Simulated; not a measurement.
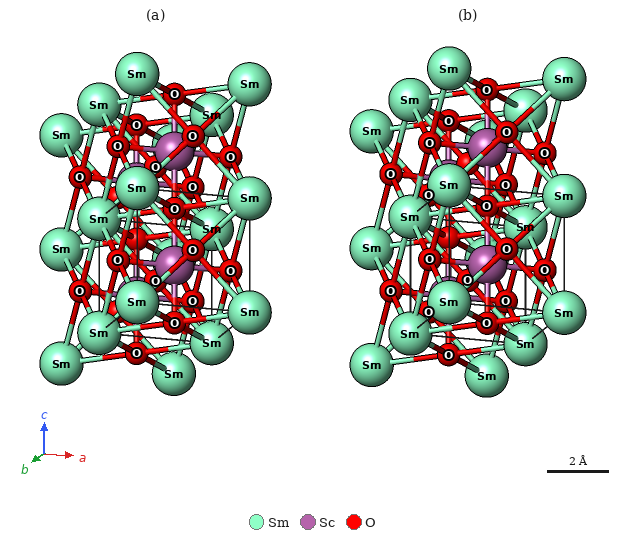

The structure of a crystal of SmScO₃ (a generated structure, set up in Pm-3m) (coarse preliminary run) before (left) and after (right) a relaxation, at one scale.

A ball-and-stick model of the cell of the calculation, repeated 1 × 2 × 2 with one cell outlined, seen from a free direction.

Theory: DFT PBE, scalar-relativistic, plane waves, PAW; 4f electrons in the core of a trivalent norm-conserving potential. (plane-wave cutoff 690 eV; k-point mesh 4 × 4 × 4; occupations gaussian; smearing width 0.1 eV; no spin polarisation; cell and atoms relaxed; force threshold 0.04 eV/Å; at most 70 steps)

> What changed between the two?

The energy falls by 36.7 meV per atom in 1 accepted move (2 points after the start). All forces vanish by symmetry, so only the cell relaxes. The pressure goes from 13.62 to 0.34 GPa. The SCF was repeated once at an unchanged geometry on a basis and grid sized afresh for the cell, which shifted the energy by 0.1 meV per atom at most. No atom moves by more than 0.005 Å relative to the cell. Cell: a = b = c 3.933 → 4.027 Å (+2.4 %). Volume +7.3 %. Some distances before and after: Sc–Sm 3.406 → 3.487 Å, O–Sm 2.781 → 2.847 Å, O–Sc 1.966 → 2.013 Å. The space group stays Pm-3m (No. 221).

The PBE cell relaxation behind this (5 atoms in its input) took 17 s (wall time) on one thread of Intel Xeon at 2.5 GHz (Skylake/Cascade Lake), with a peak memory of 0.38 GiB. Launch command: `dft run input.yaml --threads 1 --pin off --max-ram 2560MiB --backend cpu --events-out ev --progress --plain --runs-dir out`. The host was shared, and the program was a development build.
